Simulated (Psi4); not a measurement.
**CH5AlOSi: single-point calculation (part 1 of 2)**

System: CH5AlOSi.
Method: TPSSh/def2-SVP, UKS, dispersion D3(BJ) (Psi4 1.11).

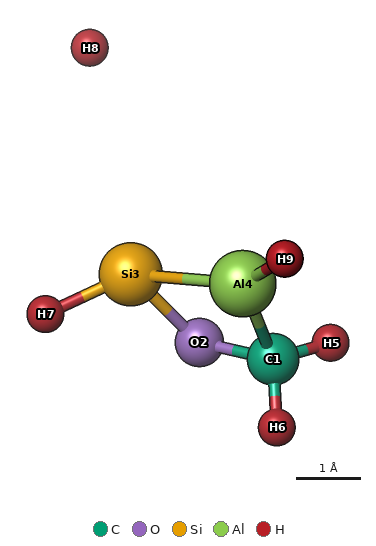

**Figure 1.** The input geometry (ball-and-stick view, seen at a tilt; atoms are numbered from 1 in the order of the input). Sticks mark near contacts.

Input file (input.inp)
```
memory 1600 mb

molecule {
  0 1
  C      0.380900     3.695902     0.484701
  O      1.311900     2.652102     0.115301
  Si     1.458600     1.449502     1.274001
  Al    -0.168000     2.952702     2.259301
  H     -0.399400     3.771002    -0.281899
  H      0.904100     4.659402     0.495201
  H      2.868500     1.335102     1.753201
  H      0.422400    -2.560600    -0.433300
  H     -1.164300     3.385802     3.421901
  symmetry c1
}

set {
  basis     def2-SVP
  reference uks
  guess_mix true
}

set reference uhf
set stability_analysis follow
set max_attempts 5
energy("scf")
set reference uks
set stability_analysis none
set guess read
set guess_mix false

e, wfn = energy("tpssh-d3(bj)", return_wfn=True)
```

Launched with:
```bash
psi4 -i input.inp -o input.out -n 1
```

What the program printed
```
Psi4 1.11 release

   => Loading Basis Set <=

    Name: DEF2-SVP
    Role: ORBITAL
    Keyword: BASIS

         ---------------------------------------------------------
                                   SCF
                              UHF Reference
                        1 Threads,   1525 MiB Core
         ---------------------------------------------------------

  ==> Geometry <==

    Molecular point group: c1
    Full point group: C1

    Geometry (in Angstrom), charge = 0, multiplicity = 1:

       Center              X                  Y                   Z               Mass
    ------------   -----------------  -----------------  -----------------  -----------------
         C           -0.351897244270     1.222218544656    -0.756956673634    12.000000000000
         O            0.579102755730     0.178418544656    -1.126356673634    15.994914619570
         SI           0.725802755730    -1.024181455344     0.032343326366    27.976926534650
         AL          -0.900797244270     0.479018544656     1.017643326366    26.981538530000
         H           -1.132197244270     1.297318544656    -1.523556673634     1.007825032230
         H            0.171302755730     2.185718544656    -0.746456673634     1.007825032230
         H            2.135702755730    -1.138581455344     0.511543326366     1.007825032230
         H           -0.310397244270    -5.034283455344    -1.674957673634     1.007825032230
         H           -1.897097244270     0.912118544656     2.180243326366     1.007825032230

  Running in c1 symmetry.

  Rotational constants: A =      0.19979  B =      0.12292  C =      0.08738 [cm^-1]
  Rotational constants: A =   5989.47127  B =   3685.01602  C =   2619.73031 [MHz]
  Nuclear repulsion =  193.622338538243156

  Charge       = 0
  Multiplicity = 1
  Electrons    = 46
  Nalpha       = 23
  Nbeta        = 23

  ==> Algorithm <==

  SCF Algorithm Type is DF.
  DIIS enabled.
  MOM disabled.
  Fractional occupation disabled.
  Guess Type is SAD.
  Energy threshold   = 1.00e-06
  Density threshold  = 1.00e-06
  Integral threshold = 1.00e-12

  ==> Primary Basis <==

  Basis Set: DEF2-SVP
    Blend: DEF2-SVP
    Number of shells: 43
    Number of basis functions: 89
    Number of Cartesian functions: 93
    Spherical Harmonics?: true
    Max angular momentum: 2

   => Loading Basis Set <=

    Name: (DEF2-SVP AUX)
    Role: JKFIT
    Keyword: DF_BASIS_SCF

  ==> Integral Setup <==

  DFHelper Memory: AOs need 0.031 GiB; user supplied 1.118 GiB.
  SCF_SUBTYPE=INCORE selected. In-core MEM_DF algorithm will be used.
  Using in-core AOs.

  ==> MemDFJK: Density-Fitted J/K Matrices <==

    J tasked:                   Yes
    K tasked:                   Yes
    wK tasked:                   No
    Memory [MiB]:              1144
    Algorithm:                 Core
    Schwarz Cutoff:           1E-12
    Mask sparsity (%):       5.3276
    Fitting Condition:        1E-10

   => Auxiliary Basis Set <=

  Basis Set: (DEF2-SVP AUX)
    Blend: DEF2-UNIVERSAL-JKFIT
    Number of shells: 156
    Number of basis functions: 498
    Number of Cartesian functions: 592
    Spherical Harmonics?: true
    Max angular momentum: 4

  Minimum eigenvalue in the overlap matrix is 6.4143462728E-03.
  Reciprocal condition number of the overlap matrix is 1.1877686030E-03.
    Using symmetric orthogonalization.

  ==> Pre-Iterations <==

  SCF Guess: Superposition of Atomic Densities via on-the-fly atomic UHF (no occupation information).

   -------------------------
    Irrep   Nso     Nmo
   -------------------------
     A         89      89
   -------------------------
    Total      89      89
   -------------------------

  ==> Iterations <==

                           Total Energy        Delta E     RMS |[F,P]|

   @DF-UHF iter SAD:  -645.12206387046149   -6.45122e+02   0.00000e+00
  Mixing beta HOMO/LUMO orbitals (23,24)
   @DF-UHF iter   1:  -645.85550605330241   -7.33442e-01   4.35783e-03 ADIIS/DIIS
   @DF-UHF iter   2:  -645.98494131946597   -1.29435e-01   3.49865e-03 ADIIS/DIIS
   @DF-UHF iter   3:  -646.05970707993322   -7.47658e-02   2.48461e-03 ADIIS/DIIS
   @DF-UHF iter   4:  -646.08379526833266   -2.40882e-02   5.12877e-04 ADIIS/DIIS
   @DF-UHF iter   5:  -646.08921586291899   -5.42059e-03   1.93616e-04 ADIIS/DIIS
   @DF-UHF iter   6:  -646.08989955812842   -6.83695e-04   1.02046e-04 ADIIS/DIIS
   @DF-UHF iter   7:  -646.09017352605065   -2.73968e-04   4.56210e-05 DIIS
   @DF-UHF iter   8:  -646.09024979582455   -7.62698e-05   1.92664e-05 DIIS
   @DF-UHF iter   9:  -646.09026181772617   -1.20219e-05   1.01164e-05 DIIS
   @DF-UHF iter  10:  -646.09026621634973   -4.39862e-06   4.32071e-06 DIIS
   @DF-UHF iter  11:  -646.09026705386827   -8.37519e-07   1.94102e-06 DIIS
   @DF-UHF iter  12:  -646.09026721206328   -1.58195e-07   8.66401e-07 DIIS
  Energy and wave function converged.

    Wavefunction stable under totally symmetric rotations.
    Lowest totally symmetric eigenvalue: 0.090098
    Lowest UHF->UHF stability eigenvalues:
       A 0.090098

    Stability analysis over.

  ==> Post-Iterations <==

   @Spin Contamination Metric:   1.020488271E+00
   @S^2 Expected:                0.000000000E+00
   @S^2 Observed:                1.020488271E+00
   @S   Expected:                0.000000000E+00
   @S   Observed:                0.000000000E+00

    Orbital Energies [Eh]
    ---------------------

    Alpha Occupied:

       1A    -68.760382     2A    -58.460982     3A    -20.526624
       4A    -11.256054     5A     -6.128248     6A     -4.898381
       7A     -4.239580     8A     -4.238734     9A     -4.231283
      10A     -3.216528    11A     -3.213429    12A     -3.212560
      13A     -1.302625    14A     -0.874984    15A     -0.672491
      16A     -0.608841    17A     -0.597134    18A     -0.531313
      19A     -0.513286    20A     -0.496186    21A     -0.439164
      22A     -0.386836    23A     -0.351235

    Alpha Virtual:

      24A      0.023994    25A      0.073241    26A      0.119532
      27A      0.130403    28A      0.157102    29A      0.234774
      30A      0.243327    31A      0.255978    32A      0.262364
      33A      0.306572    34A      0.372163    35A      0.378141
      36A      0.422654    37A      0.477243    38A      0.519664
      39A      0.526140    40A      0.545066    41A      0.563785
      42A      0.580960    43A      0.607497    44A      0.648833
      45A      0.671018    46A      0.701594    47A      0.708342
      48A      0.719122    49A      0.756715    50A      0.811423
      51A      0.855245    52A      0.881416    53A      0.900711
      54A      0.923183    55A      0.951331    56A      0.985944
      57A      1.007654    58A      1.099766    59A      1.178491
      60A      1.194314    61A      1.367926    62A      1.421050
      63A      1.519418    64A      1.598907    65A      1.598973
      66A      1.599516    67A      1.606898    68A      1.785909
      69A      1.801591    70A      1.835187    71A      1.858077
      72A      1.897625    73A      1.973893    74A      1.997435
      75A      2.061747    76A      2.183829    77A      2.220936
      78A      2.344577    79A      2.386769    80A      2.420683
      81A      2.495133    82A      2.677479    83A      3.076034
      84A      3.080735    85A      3.261375    86A      3.271071
      87A      3.372097    88A      3.490237    89A      3.752669

    Beta Occupied:

       1A    -68.765280     2A    -58.461619     3A    -20.530414
       4A    -11.256731     5A     -6.135624     6A     -4.899476
       7A     -4.250362     8A     -4.242482     9A     -4.241302
      10A     -3.217457    11A     -3.214535    12A     -3.213676
      13A     -1.311756    14A     -0.878866    15A     -0.698198
      16A     -0.615946    17A     -0.608597    18A     -0.549920
      19A     -0.517138    20A     -0.463794    21A     -0.390540
      22A     -0.374236    23A     -0.294057

    Beta Virtual:

      24A      0.033059    25A      0.075378    26A      0.111539
      27A      0.116813    28A      0.140481    29A      0.218476
      30A      0.232943    31A      0.246088    32A      0.259035
      33A      0.299337    34A      0.356094    35A      0.367520
      36A      0.403749    37A      0.472348    38A      0.498264
      39A      0.519988    40A      0.541193    41A      0.553047
      42A      0.571734    43A      0.627909    44A      0.656377
      45A      0.686751    46A      0.697118    47A      0.710832
      48A      0.729037    49A      0.766428    50A      0.792500
      51A      0.834941    52A      0.876732    53A      0.896546
      54A      0.913194    55A      0.947197    56A      0.977955
      57A      1.002386    58A      1.087755    59A      1.168767
      60A      1.187596    61A      1.359903    62A      1.418114
      63A      1.516237    64A      1.602323    65A      1.729605
      66A      1.729646    67A      1.730507    68A      1.783079
      69A      1.799593    70A      1.833771    71A      1.850232
      72A      1.892815    73A      1.973545    74A      1.995206
      75A      2.061116    76A      2.182815    77A      2.220057
      78A      2.343243    79A      2.382600    80A      2.417604
      81A      2.493562    82A      2.676638    83A      3.069103
      84A      3.080108    85A      3.257043    86A      3.266671
      87A      3.368293    88A      3.484348    89A      3.750000

    Final Occupation by Irrep:
              A
    DOCC [    23 ]
    SOCC [     0 ]
    NA   [    23 ]
    NB   [    23 ]

  @DF-UHF Final Energy:  -646.09026721206328

   => Energetics <=

    Nuclear Repulsion Energy =            193.6223385382431559
    One-Electron Energy =               -1281.1361601974613222
    Two-Electron Energy =                 441.4235544471548565
    Total Energy =                       -646.0902672120632815

  UHF NO Occupations:
  HONO-2 :   21  A 1.9995487
  HONO-1 :   22  A 1.9893948
  HONO-0 :   23  A 1.0473360
  LUNO+0 :   24  A 0.9526640
  LUNO+1 :   25  A 0.0106052
  LUNO+2 :   26  A 0.0004513
  LUNO+3 :   27  A 0.0002360

Computation Completed

Properties will be evaluated at   0.000000,   0.000000,   0.000000 [a0]

Properties computed using the SCF density matrix

 Multipole Moments:

 ------------------------------------------------------------------------------------
     Multipole            Electronic (a.u.)      Nuclear  (a.u.)        Total (a.u.)
 ------------------------------------------------------------------------------------

 L = 1.  Multiply by 2.5417464519 to convert [e a0] to [Debye]
 Dipole X            :         -0.5309548           -0.1140889           -0.6450437
 Dipole Y            :          2.3417561           -2.1322705            0.2094857
 Dipole Z            :          2.8117922           -2.1233114            0.6884808
 Magnitude           :                                                    0.9664220

 ------------------------------------------------------------------------------------

	total time  =          5 seconds =       0.08 minutes

   => Loading Basis Set <=

    Name: DEF2-SVP
    Role: ORBITAL
    Keyword: BASIS

   => TPSSH-D3(BJ): Empirical Dispersion <=

        s6 =       1.000000
        s8 =       2.238200
        a1 =       0.452900
        a2 =       4.655000

         ---------------------------------------------------------
                                   SCF
                              UKS Reference
                        1 Threads,   1525 MiB Core
         ---------------------------------------------------------

  ==> Geometry <==

    Molecular point group: c1
    Full point group: C1

    Geometry (in Angstrom), charge = 0, multiplicity = 1:
```

The Psi4 run behind this (9 atoms in its input) took 33 s on one thread of Intel Xeon Platinum 8259CL (Skylake/Cascade Lake). The host was shared with other jobs.
